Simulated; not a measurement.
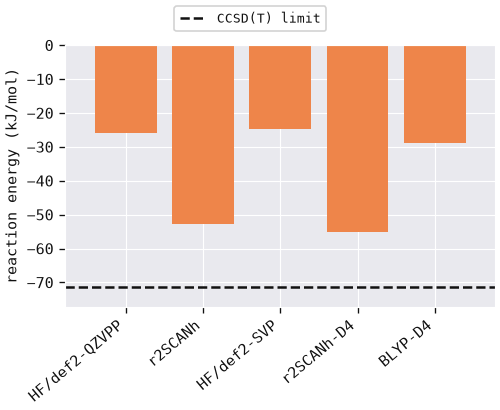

Electronic reaction energy of InH₂F ([F][InH2]) + BSiH₄SF (B[SiH](F)S) → InBSiH₅SF (B[SiH](F)[S][InH2]) + HF (F) (SMILES in brackets) at several levels (functionals in def2-TZVPP unless a basis is named), isolated molecules at PBE0-D4 triple-zeta geometries, minima by their frequencies, no zero-point or thermal terms. The line is frozen-core CCSD(T) at the basis limit (MP2 extrapolated from triple and quadruple zeta, plus CCSD(T) less MP2 in a smaller set). No dispersion term is added to r2SCANh. The distance of HF/def2-SVP to the limit includes basis error. Core potentials past Kr. The limit lies 5.0 kJ/mol from CCSD(T)/def2-TZVPP, so the line itself is uncertain by a part of that.

**What range do the values span, the line included?**

From −71.4 kJ/mol (CCSD(T) limit) to −24.7 kJ/mol (HF/def2-SVP).

**What do zero-point energy and temperature add?**

Zero-point change 2.9 kJ/mol; at 298.15 K and 1 bar the CCSD(T) limit plus thermal terms gives an enthalpy of reaction of −65.8 and a free energy of −57.3 kJ/mol (harmonic PBE0-D4 modes, ideal gas).

Known limits of this run: outer-core shells are correlated without core-valence functions, which makes the correlated values less sure; spin-orbit coupling is left out, and with In it can shift these values; one conformer of each flexible molecule.
